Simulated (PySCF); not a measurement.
# C2H10OSi2: NMR shifts, electronic excitations and K edges in gas and solvents

Aim: compute the NMR shifts, electronic excitations and K edges of C2H10OSi2 (`CC[SiH2]O[SiH3]`), and see what a dielectric continuum does where one was used.

The runs use PySCF 2.14.0, with density-fitted response routines of our own; the level of theory stands in each step. All values are computed, except where a source is named. Atoms count from 0, in the outputs and in this text.

**1. The starting structure**

15 atoms, charge 0, multiplicity 1; geometry from: GFN2-xTB.

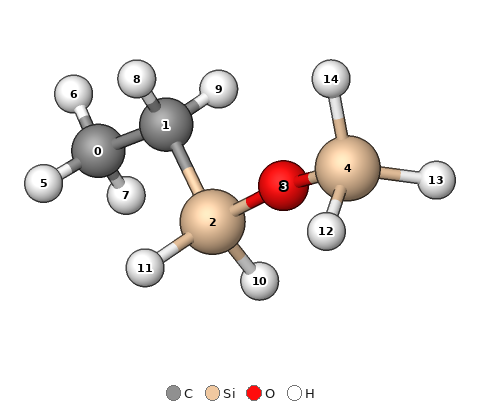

The starting geometry (carbon grey, silicon light orange, oxygen red, hydrogen white), atoms numbered.

**2. Optimising the geometry at PBE0-D3(BJ)/def2-SVP**

What the job is given:

```
{"job": {"xc": "PBE0", "basis": "def2-SVP", "d3": "d3bj", "grid": 1, "kind": "geom"}, "charge": 0, "multiplicity": 1}
C     -2.632084    -0.388201    -0.211520
C     -1.310062     0.370532    -0.235529
Si     0.193834    -0.785899    -0.319095
O      1.526826     0.135076    -0.338955
Si     3.006061     0.770330    -0.194860
H     -2.685992    -1.035845     0.660624
H     -3.477505     0.297592    -0.179475
H     -2.733505    -1.011157    -1.097304
H     -1.247116     1.001515     0.654041
H     -1.305581     1.049954    -1.090939
H      0.213642    -1.568022    -1.557301
H      0.276049    -1.651799     0.860593
H      3.809746    -0.137393     0.622748
H      3.535327     0.891909    -1.551415
H      2.825946     2.069399     0.450819
```

Output:

```text
step   0  E = -735.78675808  max force = 0.016215
step   1  E = -735.79329290  max force = 0.004494
step   2  E = -735.79361248  max force = 0.001425
step   3  E = -735.79363035  max force = 0.001024
step   4  E = -735.79365060  max force = 0.000688
step   5  E = -735.79368666  max force = 0.001901
step   6  E = -735.79376375  max force = 0.003350
step   7  E = -735.79388960  max force = 0.003738
step   8  E = -735.79241631  max force = 0.006601
step   9  E = -735.79395658  max force = 0.002648
step  10  E = -735.79404340  max force = 0.000684
step  11  E = -735.79408212  max force = 0.000347
step  12  E = -735.79410302  max force = 0.000283
step  13  E = -735.79410454  max force = 0.000207
optimisation converged
```

It took 3.3 min on 1 thread, shared host.

The steps of the relaxation: (the energy doesn't fall at every step)

```tsv
step	energy from step 0 (eV)	largest force component (eV/Å)
0	0.0000	0.8338
1	-0.1778	0.2311
2	-0.1865	0.0733
3	-0.1870	0.0527
4	-0.1876	0.0354
5	-0.1885	0.0978
6	-0.1906	0.1723
7	-0.1941	0.1922
8	-0.1540	0.3394
9	-0.1959	0.1362
10	-0.1982	0.0352
11	-0.1993	0.0178
12	-0.1999	0.0146
13	-0.1999	0.0106
```

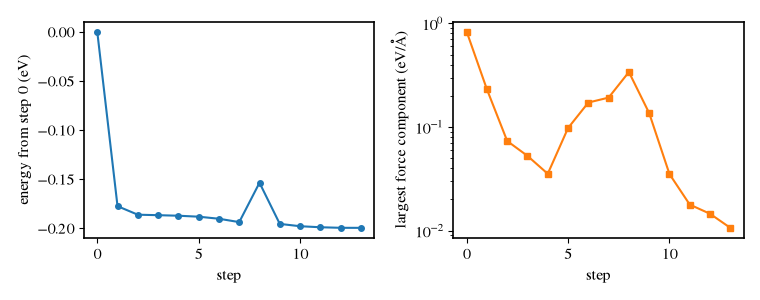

Energy and force, step by step.

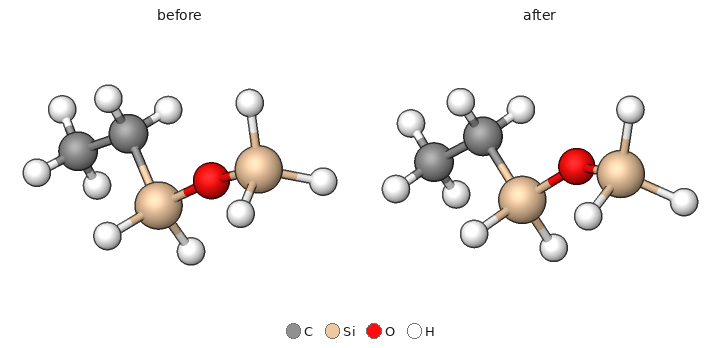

The geometry before (left) and after (right).

Distances of close pairs at the start and the end, largest changes first:

```tsv
bond	before (Å)	after (Å)	change (Å)
Si2–O3	1.620	1.663	+0.042
O3–Si4	1.616	1.654	+0.038
Si4–H12	1.462	1.496	+0.034
Si2–H11	1.466	1.499	+0.033
Si2–H10	1.465	1.497	+0.033
Si4–H13	1.461	1.494	+0.032
Si4–H14	1.462	1.491	+0.029
C1–Si2	1.899	1.872	-0.027
```

The end geometry stands in the next job.

```tsv
at the end point	value
point group (found at 0.08 Å tolerance)	C1
rotational constants (GHz, main isotopes)	13.294, 1.083, 1.041
dipole moment (D)	0.66
```

**3. NMR shieldings: PBE0/pcSseg-1 in acetone**

What the job is given:

```
{"job": {"kind": "nmr", "xc": "PBE0", "basis": "pcSseg-1", "solvent": "acetone", "pop": true}, "charge": 0, "multiplicity": 1}
C     -2.659235    -0.542969    -0.197375
C     -1.432313     0.365647    -0.198757
Si     0.186403    -0.561190    -0.354498
O      1.435955     0.533884    -0.417512
Si     3.059372     0.781121    -0.219130
H     -2.623280    -1.277425     0.623514
H     -3.590783     0.031492    -0.077403
H     -2.745440    -1.110625    -1.137688
H     -1.387209     0.967410     0.725483
H     -1.482176     1.092138    -1.028298
H      0.191677    -1.394995    -1.598076
H      0.385223    -1.472521     0.818371
H      3.616526    -0.180226     0.782455
H      3.773060     0.593420    -1.517617
H      3.278937     2.174858     0.262966
```

Method: GIAO PBE0/pcSseg-1 NMR shielding, non-relativistic, IEF-PCM acetone.

Output:

```text
coarse grid: 12712 points
cycle   1  E = -735.8977009893  dE =  1.162e-01  |g| = 7.700e-01  |ddm| = 3.291e+00
cycle   2  E = -735.7122702074  dE =  1.854e-01  |g| = 1.245e+00  |ddm| = 1.525e+00
cycle   3  E = -736.0052629893  dE = -2.930e-01  |g| = 1.088e-01  |ddm| = 1.085e+00
cycle   4  E = -736.0073757891  dE = -2.113e-03  |g| = 4.429e-02  |ddm| = 1.132e-01
cycle   5  E = -736.0078653281  dE = -4.895e-04  |g| = 5.586e-03  |ddm| = 3.734e-02
cycle   6  E = -736.0078713959  dE = -6.068e-06  |g| = 1.117e-03  |ddm| = 6.402e-03
final grid: 111200 points
cycle   7  E = -736.0465867487  dE = -9.655e-06  |g| = 9.161e-03  |ddm| = 1.536e-02
cycle   8  E = -736.0465666930  dE =  2.006e-05  |g| = 1.374e-02  |ddm| = 1.549e-02
cycle   9  E = -736.0466034389  dE = -3.675e-05  |g| = 1.115e-03  |ddm| = 9.592e-03
cycle  10  E = -736.0466036890  dE = -2.501e-07  |g| = 1.657e-04  |ddm| = 8.894e-04
cycle  11  E = -736.0466036950  dE = -6.003e-09  |g| = 2.628e-05  |ddm| = 1.421e-04
cycle  12  E = -736.0466036951  dE = -1.105e-10  |g| = 9.115e-06  |ddm| = 3.110e-05
converged SCF energy = -736.0466036951

GIAO shielding tensors (ppm)
atom      isotropic    diamagn.    paramagn.     s11        s22        s33       span
  0 C      179.709     244.852     -65.143    172.887    177.204    189.037     16.149
  1 C      176.474     255.756     -79.282    165.625    172.568    191.229     25.604
  2 Si     360.720     880.528    -519.808    305.530    353.681    422.950    117.420
  3 O      323.490     400.707     -77.217    268.519    345.302    356.650     88.130
  4 Si     388.970     877.907    -488.936    345.332    351.509    470.070    124.738
  5 H       30.514      28.880       1.634     25.800     28.696     37.045     11.245
  6 H       29.992      26.844       3.148     25.053     27.448     37.474     12.420
  7 H       30.480      28.324       2.157     25.801     28.562     37.078     11.276
  8 H       30.324      32.865      -2.541     25.557     29.312     36.102     10.545
  9 H       30.328      31.982      -1.654     25.528     29.343     36.113     10.584
 10 H       26.456      30.250      -3.794     22.785     26.004     30.578      7.792
 11 H       26.431      30.841      -4.410     22.953     26.054     30.288      7.335
 12 H       26.234      28.139      -1.904     23.128     24.747     30.828      7.700
 13 H       26.266      27.506      -1.240     23.025     24.547     31.227      8.201
 14 H       26.333      28.089      -1.756     22.994     24.711     31.294      8.300
```

Wall time 29 s (1 thread, shared host).

The references, computed at this level on geometries of the same kind, shield at (ppm): ¹H TMS 31.24, ¹³C TMS 185.4, ²⁹Si TMS 351.8, ¹⁷O H2O 342.8. Their shielding less the atom's gives the shift. The references are single molecules in the same continuum, so shifts against H2O, NH3, PH3, H3PO4 or CFCl3 are not on the usual liquid scales and can be off by tens of ppm. Atoms listed in one row are averaged.

```tsv
atoms	environment	σ (ppm)	δ (ppm)
C1	sp3 CH2 bonded to Si	176.5	9.0
C0	methyl carbon	179.7	5.7
H12, H13, H14	hydrogen on a silicon bonded to O	26.28	4.96
H10, H11	hydrogen on a silicon bonded to C, O	26.44	4.80
H8, H9	hydrogen on an sp3 CH2 bonded to Si	30.33	0.92
H5, H6, H7	hydrogen on a methyl carbon	30.33	0.91
Si2	silicon bonded to C, O, 2 H	360.7	-8.9
Si4	silicon bonded to O, 3 H	389.0	-37.2
O3	oxygen bonded to 2 Si	323.5	19.3
```

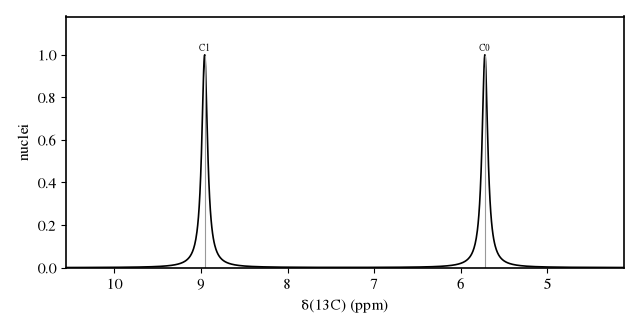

¹³C lines at the computed shifts, without couplings. Lines are broadened to a width of 0.08 ppm (Lorentzian).

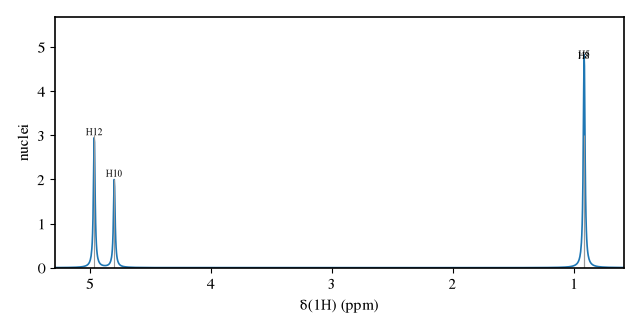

¹H lines at the computed shifts, without couplings. Lines are broadened to a width of 0.02 ppm (Lorentzian).

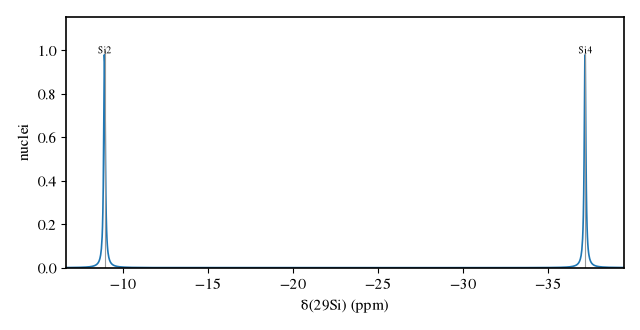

²⁹Si lines at the computed shifts, without couplings. Lines are broadened to a width of 0.11 ppm (Lorentzian).

The run also stored atomic charges by several schemes (e):

```tsv
atoms	Mulliken	IAO	Hirshfeld	ESP fit
C0	-0.32	-0.41	-0.11	-0.26
C1	-0.59	-0.56	-0.16	-0.09
Si2	0.88	1.00	0.40	0.71
O3	-0.78	-0.87	-0.31	-0.56
Si4	0.74	0.86	0.39	0.62
```

Hirshfeld charges:

C0 -0.11; C1 -0.16; Si2 0.40; O3 -0.31; Si4 0.39; H5 0.04; H6 0.04; H7 0.04; H8 0.04; H9 0.04; H10 -0.09; H11 -0.09; H12 -0.08; H13 -0.08; H14 -0.08

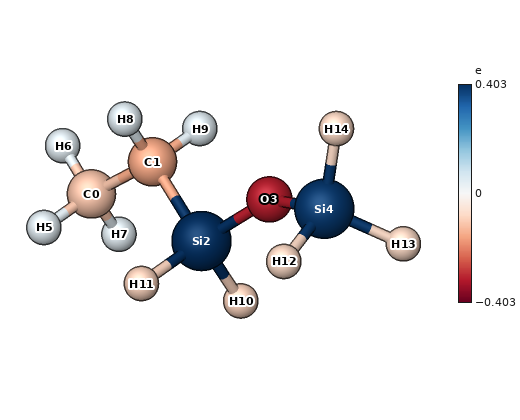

Hirshfeld charges, as colours on the atoms.

Mayer bond orders: C0–C1 1.04, C1–Si2 0.94, Si2–O3 0.88, O3–Si4 0.92.

**4. NMR shieldings: PBE0/pcSseg-1 in chloroform**

The job, as its differences from that of step 3:

```diff
@@ -1,2 +1,2 @@
-{"job": {"kind": "nmr", "xc": "PBE0", "basis": "pcSseg-1", "solvent": "acetone", "pop": true}, "charge": 0, "multiplicity": 1}
+{"job": {"kind": "nmr", "xc": "PBE0", "basis": "pcSseg-1", "solvent": "chloroform", "pop": false}, "charge": 0, "multiplicity": 1}
 C     -2.659235    -0.542969    -0.197375
```

Level: GIAO PBE0/pcSseg-1 NMR shielding, non-relativistic, IEF-PCM chloroform.

Output:

```text
coarse grid: 12712 points
cycle   1  E = -735.8967888958  dE =  1.170e-01  |g| = 7.712e-01  |ddm| = 3.292e+00
cycle   2  E = -735.7064055717  dE =  1.904e-01  |g| = 1.255e+00  |ddm| = 1.541e+00
cycle   3  E = -736.0047329750  dE = -2.983e-01  |g| = 1.104e-01  |ddm| = 1.103e+00
cycle   4  E = -736.0069137213  dE = -2.181e-03  |g| = 4.529e-02  |ddm| = 1.162e-01
cycle   5  E = -736.0074250199  dE = -5.113e-04  |g| = 5.772e-03  |ddm| = 3.833e-02
cycle   6  E = -736.0074316781  dE = -6.658e-06  |g| = 1.156e-03  |ddm| = 6.689e-03
final grid: 111200 points
cycle   7  E = -736.0461482382  dE = -9.593e-06  |g| = 9.183e-03  |ddm| = 1.536e-02
cycle   8  E = -736.0461278220  dE =  2.042e-05  |g| = 1.381e-02  |ddm| = 1.557e-02
cycle   9  E = -736.0461650132  dE = -3.719e-05  |g| = 1.127e-03  |ddm| = 9.693e-03
cycle  10  E = -736.0461652688  dE = -2.557e-07  |g| = 1.719e-04  |ddm| = 9.143e-04
cycle  11  E = -736.0461652754  dE = -6.520e-09  |g| = 2.671e-05  |ddm| = 1.489e-04
cycle  12  E = -736.0461652755  dE = -1.148e-10  |g| = 8.965e-06  |ddm| = 3.097e-05
converged SCF energy = -736.0461652755

GIAO shielding tensors (ppm)
atom      isotropic    diamagn.    paramagn.     s11        s22        s33       span
  0 C      179.536     244.834     -65.298    172.718    177.037    188.853     16.135
  1 C      176.355     255.687     -79.332    165.653    172.370    191.042     25.390
  2 Si     360.953     880.525    -519.572    305.882    353.688    423.289    117.407
  3 O      323.485     400.615     -77.130    267.890    345.405    357.159     89.269
  4 Si     389.211     877.930    -488.718    345.351    351.789    470.493    125.142
  5 H       30.532      28.898       1.633     25.832     28.717     37.047     11.215
  6 H       29.995      26.857       3.138     25.065     27.455     37.464     12.400
  7 H       30.493      28.339       2.154     25.827     28.575     37.076     11.250
  8 H       30.344      32.887      -2.543     25.589     29.337     36.107     10.518
  9 H       30.338      32.001      -1.663     25.548     29.355     36.112     10.563
 10 H       26.442      30.220      -3.778     22.770     25.989     30.566      7.796
 11 H       26.419      30.817      -4.397     22.940     26.042     30.276      7.335
 12 H       26.233      28.148      -1.915     23.127     24.745     30.826      7.699
 13 H       26.260      27.507      -1.247     23.020     24.540     31.221      8.200
 14 H       26.327      28.092      -1.765     22.991     24.704     31.287      8.297
```

Run time: 22 s. Hardware: 1 thread, shared host.

Key values: δ C1 8.8, C0 5.6, Si2 -9.1, Si4 -37.4, H12 4.97, H10 4.82 ppm (means over like atoms).

[end of part 1 of 2]
